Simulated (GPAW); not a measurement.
# Eigenchannels: Ag chain with a Pd atom on top of one atom

The transmission of an Ag chain with a Pd atom on top of one atom is taken apart here into eigenchannels, independent ways through the junction (PBE in GPAW, DZP basis). They are numbered by size at each energy, so that one number can stand for different waves at different energies. The atoms stand where they were built, without relaxation. Both spins are treated alike.

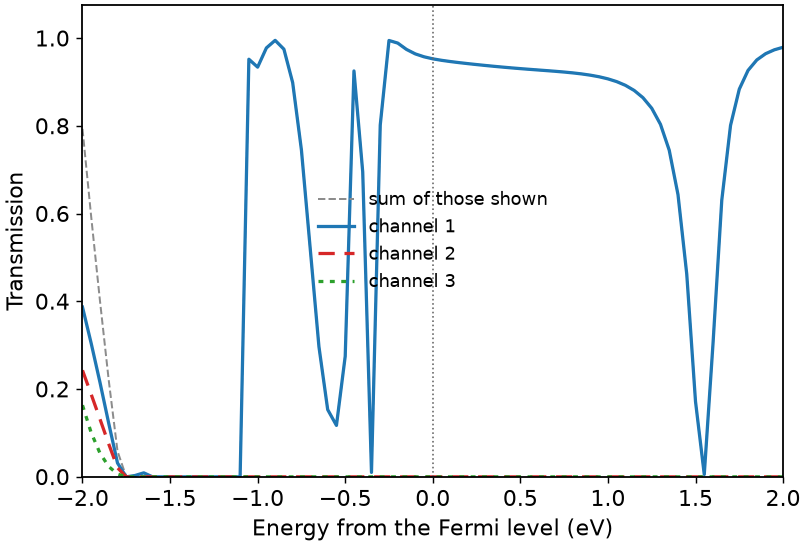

At the Fermi level channel 1, channel 2 and channel 3 pass 0.95, 0.00 and 0.00 of an electron wave for each spin; at low temperature practically all the current takes one of them. The leads are straight, evenly spaced chains, which a free chain of such atoms needn't be.

Values given without a source come from calculations.

Run time: 86 s on 1 thread of Arm Neoverse V2, shared host (GPAW, transmission, PBE, LCAO, Ag13Pd, 14 atoms, k-mesh 1×1×3, basis dzp, transverse mesh 1×1).
